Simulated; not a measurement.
## Run report: AlH2ClO, single-point calculation

- system: AlH2ClO
- method: PBEsol/def2-SVP, RKS, dispersion D3(BJ)-ATM

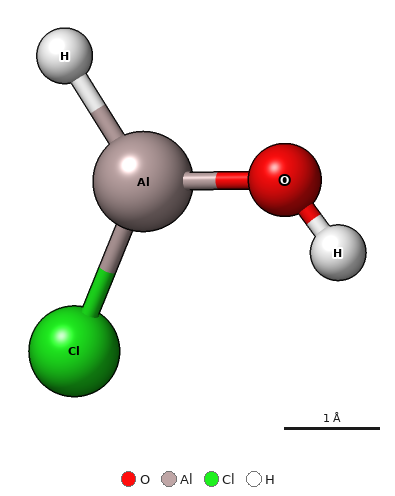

Fig. 1: The structure (ball-and-stick view, seen at a tilt). Sticks mark near contacts.

**The input**
```yaml
basis:
  gaussian:
    orbitals: def2-SVP
    ghost_atoms: [{symbol: O, position_ang: [-0.975380, 0.172140, 0.165160]}, {symbol: B, position_ang: [0.355020, -0.015460, 0.209360]}, {symbol: F, position_ang: [1.029220, -0.308960, -0.901240]}, {symbol: H, position_ang: [-1.347180, 0.072140, -0.717540]}, {symbol: H, position_ang: [0.938320, 0.080140, 1.244260]}]
crystal:
  periodic: [false, false, false]
  atoms:
    - {symbol: O, position_ang: [4.078090, -1.279390, 0.909370]}
    - {symbol: Al, position_ang: [3.808550, 0.146470, 1.763080]}
    - {symbol: Cl, position_ang: [2.596600, 0.122170, 3.472900]}
    - {symbol: H, position_ang: [3.710240, -2.128400, 1.149590]}
    - {symbol: H, position_ang: [4.469130, 1.473500, 1.266190]}
total_charge: 0
hamiltonian:
  xc: {name: PBEsol}
  dispersion: d3bjatm
```

Command:
```bash
dft run molecule.yaml --threads 1 --pin off --max-ram 2610MiB --events-out events.jsonl --progress --plain --runs-dir runs
```

**What the program printed**
```
Functional definition: PBEsol
  name "PBEsol"
  exchange = pbesol_x
  correlation = pbesol_c
1039 factors; their error is unknown
mean field evaluation 1: about -21138.6071 eV, gradient 5.8e1 eV
mean field evaluation 2: about -21077.6198 eV, gradient 1.6e2 eV
mean field evaluation 4: about -21144.5925 eV, gradient 9.1e0 eV
mean field evaluation 8: about -21144.7742 eV, gradient 1.1e-1 eV
mean field -21144.77423667 eV, -777.0561207547 hartree, gradient 6.3e-5 eV, S^2 0.000000; 0 other end points of the search recorded, 0 dependent functions left out
reference -21144.77428036 eV, -777.0561223604 hartree; 20, 20 occupied and 92, 92 virtual orbitals, 1039 factors
Total energy: -21144.80639335 eV, -777.0573024911 hartree
```

**Key numbers**

- outcome: converged
- total energy: −777.057302 hartree
- SCF energy: −777.056122 hartree
- dispersion energy: −0.001180 hartree
- basis functions: 112
- SCF solution under orbital rotations: stable
- hardware: 1 thread of Intel Xeon @ 2.70GHz, 189 GiB of memory available, shared host
- wall time: 1.8 s
- peak memory: 0.14 GiB
